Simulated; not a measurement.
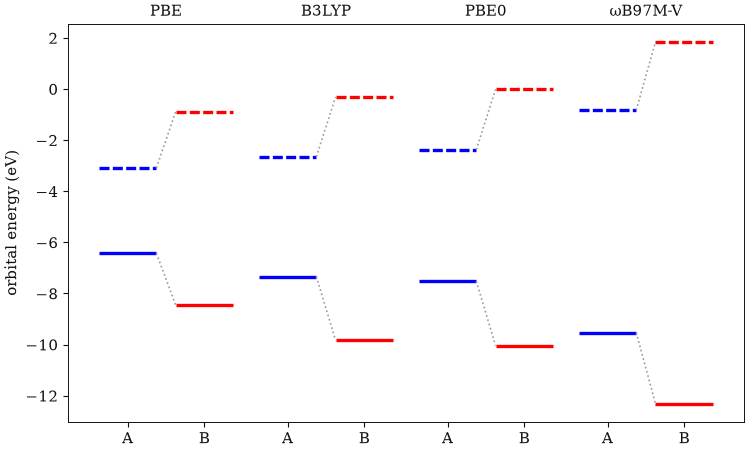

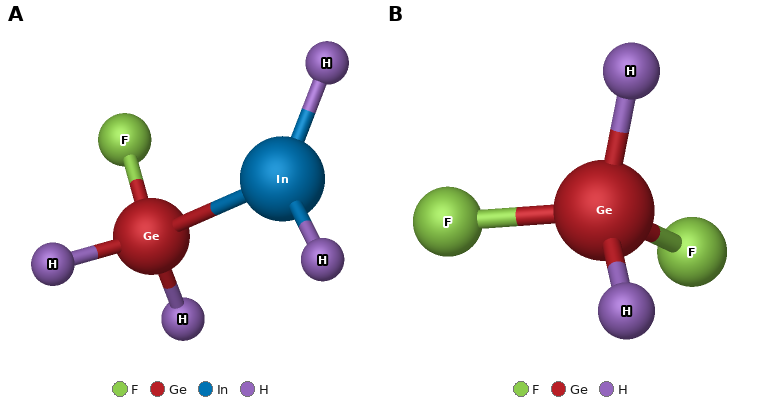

One change: A, InGeH₄F (SMILES [F][GeH2][InH2]), becomes B, GeH₂F₂ (SMILES [F][GeH2][F]). InH₂ on Ge is replaced by F. HOMO (solid) and LUMO (dashed) computed in def2-TZVPP at PBE0-D4/def2-TZVP geometries, both minima by their frequencies, gas phase. Empty levels above zero depend strongly on the basis.

Q: What does the change do to HOMO and LUMO?

A: PBE: the HOMO falls by 2.01 eV, the LUMO rises by 2.19 eV, and the separation goes from 3.34 to 7.55 eV. B3LYP: the HOMO falls by 2.49 eV, the LUMO rises by 2.34 eV, and the separation goes from 4.69 to 9.52 eV. PBE0: the HOMO falls by 2.51 eV, the LUMO rises by 2.36 eV, and the separation goes from 5.15 to 10.02 eV. ωB97M-V: the HOMO falls by 2.78 eV, the LUMO rises by 2.67 eV, and the separation goes from 8.71 to 14.17 eV.

Q: Do the functionals agree on the effect?

A: They agree on the direction for both levels; the HOMO shift lies between −2.78 and −2.01 eV and the LUMO shift between 2.19 and 2.67 eV, while the separations themselves differ by up to 6.6 eV between functionals.

Note: core potentials past krypton; spin-orbit coupling is left out, and with In it can shift these values.
